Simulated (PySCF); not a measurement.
## NMR shielding calculation, with input and output: C4H9FOSi

System: C4H9FOSi.
Method: GIAO mPW1PW91/pcSseg-1 NMR shielding, non-relativistic, IEF-PCM chloroform (PySCF 2.14.0).

The geometry comes from this level: GFN2-xTB. Figures and captions count atoms from 1; the log counts them from 0 in places.

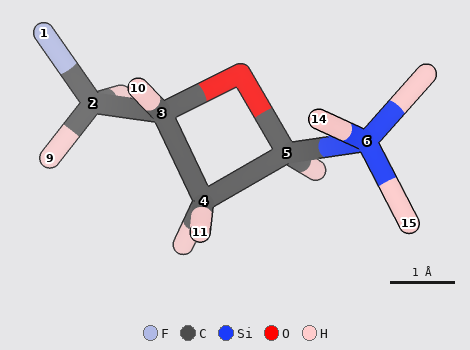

*The structure (stick view, seen at a tilt; atoms are numbered from 1 in the order of the input).*

### Input file
```
{"job": {"xc": "mPW1PW91", "basis": "pcSseg-1", "solvent": "chloroform", "kind": "nmr", "pop": false}, "charge": 0, "multiplicity": 1}
F     -3.346096     0.298473     0.329359
C     -2.308058     0.135108    -0.550992
C     -1.005167    -0.160898     0.182828
C      0.116568    -0.750895    -0.675454
C      0.914190     0.486952    -0.245684
Si     2.336395     0.232452     0.998312
O     -0.233572     1.003701     0.471787
H     -2.225147     1.060903    -1.127997
H     -2.578935    -0.704380    -1.201239
H     -1.232990    -0.720645     1.098476
H      0.506781    -1.709474    -0.342706
H     -0.116023    -0.800296    -1.737754
H      1.169202     1.155901    -1.073977
H      1.855876    -0.688029     2.028111
H      3.461133    -0.361513     0.270100
H      2.678244     1.531584     1.565418
```

The first line tells a small driver script what to run in PySCF; the rest is the geometry in Å.

Launched with:
```bash
OMP_NUM_THREADS=1 python <driver script> task.json out
```

### Log
```
coarse grid: 13720 points
cycle   1  E = -622.0889731336  dE =  7.767e-01  |g| = 7.052e-01  |ddm| = 3.451e+00
cycle   2  E = -621.9856997956  dE =  1.033e-01  |g| = 1.058e+00  |ddm| = 1.308e+00
cycle   3  E = -622.1735872938  dE = -1.879e-01  |g| = 8.233e-02  |ddm| = 8.697e-01
cycle   4  E = -622.1745934239  dE = -1.006e-03  |g| = 4.129e-02  |ddm| = 7.436e-02
cycle   5  E = -622.1748801058  dE = -2.867e-04  |g| = 8.457e-03  |ddm| = 3.086e-02
cycle   6  E = -622.1748904884  dE = -1.038e-05  |g| = 2.729e-03  |ddm| = 6.841e-03
cycle   7  E = -622.1748920732  dE = -1.585e-06  |g| = 3.200e-04  |ddm| = 2.200e-03
final grid: 127920 points
cycle   8  E = -622.2349456721  dE = -3.329e-05  |g| = 8.715e-03  |ddm| = 2.462e-02
cycle   9  E = -622.2349279537  dE =  1.772e-05  |g| = 1.331e-02  |ddm| = 1.377e-02
cycle  10  E = -622.2349601475  dE = -3.219e-05  |g| = 9.093e-04  |ddm| = 8.378e-03
cycle  11  E = -622.2349603202  dE = -1.726e-07  |g| = 1.784e-04  |ddm| = 9.214e-04
cycle  12  E = -622.2349603258  dE = -5.691e-09  |g| = 8.108e-05  |ddm| = 2.095e-04
cycle  13  E = -622.2349603269  dE = -1.004e-09  |g| = 1.529e-05  |ddm| = 6.377e-05
cycle  14  E = -622.2349603269  dE = -3.490e-11  |g| = 4.132e-06  |ddm| = 1.366e-05
```

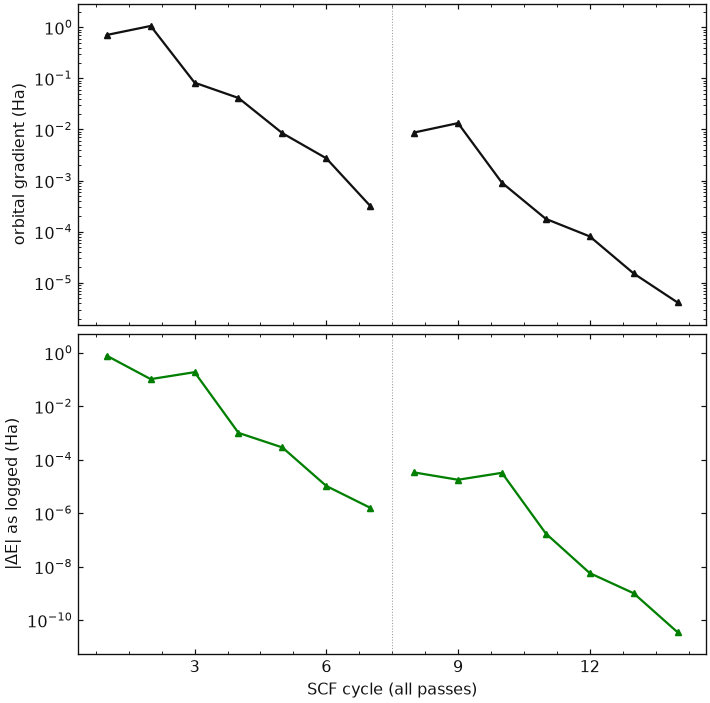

*Convergence of the self-consistent field: orbital gradient and size of the energy change against the SCF cycle. The dotted line marks the change from a coarse to the final integration grid.*

The first 7 cycles use a coarse grid, the final grid takes over at cycle 8, and the field converges after 14 cycles in all.

```
converged SCF energy = -622.2349603269

GIAO shielding tensors (ppm)
atom      isotropic    diamagn.    paramagn.     s11        s22        s33       span
  0 F      416.859     470.016     -53.157    374.398    405.797    470.383     95.985
  1 C       91.310     243.560    -152.250     58.491     77.885    137.554     79.063
  2 C      101.756     247.063    -145.307     79.919     89.772    135.577     55.658
  3 C      158.544     250.515     -91.971    139.052    153.379    183.202     44.150
  4 C      114.887     251.236    -136.348     79.843     90.628    174.191     94.347
  5 Si     417.656     879.888    -462.232    379.188    417.941    455.841     76.653
  6 O      295.045     400.188    -105.143    233.196    281.507    370.433    137.237
  7 H       26.393      28.931      -2.537     22.493     27.053     29.634      7.140
  8 H       27.007      28.393      -1.386     22.763     28.634     29.622      6.858
  9 H       26.425      31.024      -4.599     23.427     25.904     29.944      6.517
 10 H       29.061      31.554      -2.493     25.561     28.335     33.288      7.728
 11 H       29.122      31.611      -2.489     26.546     27.701     33.119      6.574
 12 H       26.659      31.146      -4.487     24.065     25.983     29.930      5.865
 13 H       27.829      29.475      -1.646     24.609     27.148     31.730      7.121
 14 H       28.004      28.590      -0.586     24.915     25.745     33.351      8.437
 15 H       27.898      28.828      -0.931     24.678     25.855     33.161      8.483
```

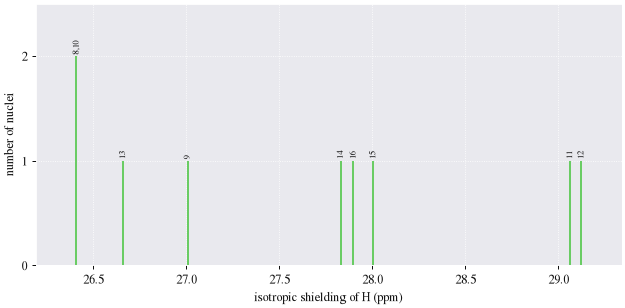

*Isotropic shieldings of the hydrogen nuclei in this fixed geometry, labelled by atom number; shielding grows to the right, so chemical shift grows to the left.*

The least shielded is H8 (26.4 ppm), the most shielded H12 (29.1 ppm).

### Key numbers

| quantity | value |
| --- | --- |
| outcome | converged |
| total energy | −622.234960 hartree |
| HOMO | −7.01 eV |
| LUMO | 0.82 eV |
| dipole moment | 3.75 D |
| isotropic shielding, F | 416.9 ppm |
| isotropic shielding, C | 91.3 to 158.5 ppm |
| isotropic shielding, Si | 417.7 ppm |
| isotropic shielding, O | 295.0 ppm |
| isotropic shielding, H | 26.4 to 29.1 ppm |
| hardware | 1 CPU thread, shared host |
| wall time | 18 s |
| peak memory | 0.95 GiB |

Hardware used: one thread of Arm Neoverse V2. The machine was shared with other jobs.
